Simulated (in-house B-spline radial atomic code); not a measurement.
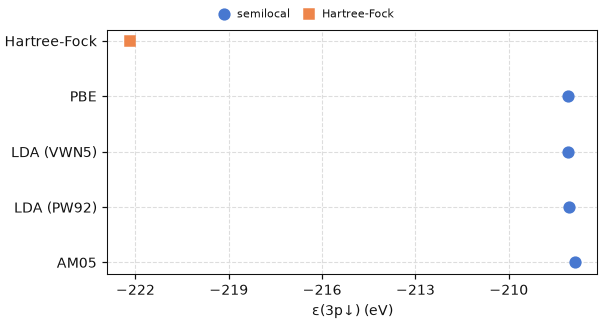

System: Ni⁷⁺ (Z = 28, 21 electrons), configuration [Ar] 3d3 (high spin). All runs are non-relativistic, spin-polarised and spherical, computed with an in-house B-spline radial code. Hartree-Fock is the average over the configuration. The plot shows the eigenvalue (eV) of the 3p down orbital by 5 methods.

Question: Rank the methods.

Answer: The deepest is Hartree-Fock (−222.2) and the shallowest AM05 (−207.9), a spread of 14.3 eV. In order (eV): Hartree-Fock (−222.2), PBE (−208.1), LDA (VWN5) (−208.1), LDA (PW92) (−208.1), AM05 (−207.9). On the whole, exact exchange removes self-interaction and deepens occupied levels.

Timing: 5 timed runs behind this needed 0.11 to 0.33 s of wall time each (median 0.11 s), on one thread (processor not recorded).
